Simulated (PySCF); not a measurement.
C2H7NSi: frequency calculation

C2H7NSi, computed with RKS PBE0-D4/def2-SVP, density fitting (PySCF 2.14.0).

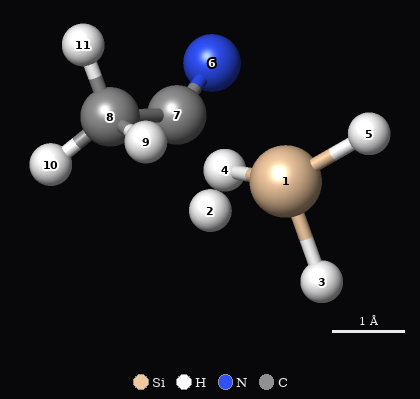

Figure 1. The input geometry (ball-and-stick view, seen at a tilt; atoms are numbered from 1 in the order of the input). Bond lengths as drawn: C–C 1.46 Å, C–H 1.09 Å, C–N 1.19 Å and H–Si 1.45 to 1.51 Å.

Input file
```python
import json, numpy as np
from pyscf import gto, scf, dft, mp, cc
EV, BOHR = 27.211386245988, 0.529177210903
mol = gto.M(atom="""
Si -0.520600 0.922600 -1.510300
H 0.098100 -0.545000 -0.708900
H -0.485400 0.325100 -2.892400
H -1.946200 0.982300 -1.249300
H 0.570300 1.876700 -1.573400
N -0.337400 1.158900 0.558900
C 0.064700 0.035000 0.599500
C 0.548500 -0.995900 1.519800
H 1.559900 -1.297800 1.249200
H -0.097700 -1.872200 1.476000
H 0.545900 -0.589700 2.530900
""", basis="def2-svp", charge=0, spin=0, max_memory=8670, verbose=0)
def mean_field(mol, dm=None):
    mf = dft.RKS(mol, xc="pbe0").density_fit()
    mf.conv_tol = 1e-9; mf.grids.level = 4
    mf.kernel(dm0=dm)
    if not mf.converged: mf = mf.newton().run(mf.mo_coeff, mf.mo_occ)
    assert mf.converged
    return mf
def d4(mol):
    from pyscf.dispersion.dftd4 import DFTD4Dispersion
    real = gto.M(atom=[(mol.atom_pure_symbol(i), mol.atom_coord(i)) for i in range(11)], unit='B', charge=mol.charge, spin=None, basis='def2-svp', verbose=0)
    r = DFTD4Dispersion(real, xc="pbe0", atm=True).get_dispersion(grad=True); return r["energy"], r["gradient"]
def energy_and_gradient(mol, dm=None):
    mf = mean_field(mol, dm); e, g = d4(mol)
    return mf, (mf.e_tot + e) * EV, (mf.nuc_grad_method().kernel()[:11] + g) * EV / BOHR
out = {}
from pyscf.hessian import thermo
mf = mean_field(mol); n = mol.natm; h = mf.Hessian().kernel(); x0 = mol.atom_coords()
for i in range(n):
    for a in range(3):
        g = []
        for s in (1, -1):
            x = x0.copy(); x[i, a] += s * 0.005; g.append(d4(mol.set_geom_(x, unit='B', inplace=False))[1])
        h[i, :, a, :] += (g[0] - g[1]) / 0.01
for i in range(n): h[i, i] -= h[i].sum(0)  # translational sum rule: the analytic Hessian lacks the grid's response
w = thermo.harmonic_analysis(mol, h, imaginary_freq=False)['freq_wavenumber']; r = w[w > 0] * 1.239842e-4; T = [298.15, 498.15, 698.15, 898.15]
print("Vibrations: " + " ".join(f"{a:.2f}" for a in w) + f" cm⁻¹, zero-point energy {r.sum() / 2:.6f} eV")
A = [r.sum() / 2 + 8.617333e-5 * t * np.log(1 - np.exp(-r / 8.617333e-5 / t)).sum() for t in T]
out.update(energy=(mf.e_tot + d4(mol)[0]) * EV, converged=True, hessian=(h.transpose(0, 2, 1, 3).reshape(3 * n, -1) * EV / BOHR**2).round(5).tolist(), temperatures=T, free_energy=A)
out['s2'] = mf.spin_square()[0]; out['nelec'] = mol.nelec
print(f"Total energy {out['energy']:.6f} eV, <S^2> {out['s2']:.4f}")
json.dump(out, open("out.json", "w"), default=float)
```

Run on 4 threads of Arm Neoverse N1, 23 GiB of memory available, shared host.

Command:
```bash
OMP_NUM_THREADS=4 python run.py
```

What the program printed
```
Vibrations: -1083.98 -264.99 -164.39 180.94 231.87 274.44 474.82 545.14 589.18 724.12 920.76 966.64 1002.29 1018.12 1110.87 1147.74 1350.12 1416.00 1424.26 1545.39 2125.31 2154.38 2404.49 2465.32 3152.55 3263.95 3277.80 cm⁻¹, zero-point energy 2.093257 eV
Total energy -11539.284139 eV, <S^2> 0.0000
```

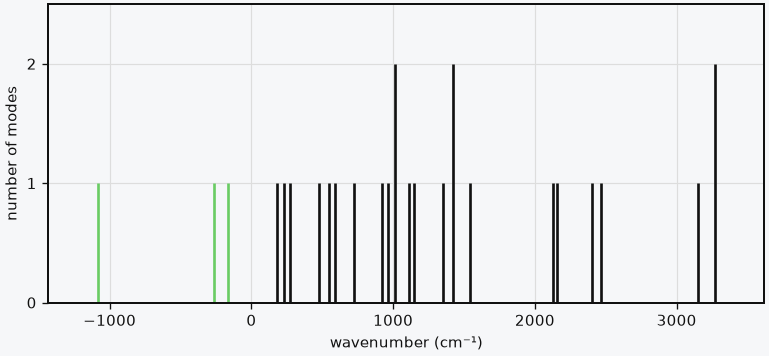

Figure 2. Harmonic vibrational wavenumbers from the force constants; neighbouring modes closer than 20 cm⁻¹ are counted in one stick, and imaginary ones are drawn at negative wavenumbers. 27 modes from 1084i to 3278 cm⁻¹, 3 imaginary beyond 8i (1084i, 265i, 164i cm⁻¹): not a minimum.

Results in brief

| quantity | value |
| --- | --- |
| outcome | converged |
| total energy | −11539.2841 eV |
| wall time | 2.8 min (CPU time 10 min) |
| peak memory | 1.3 GiB |
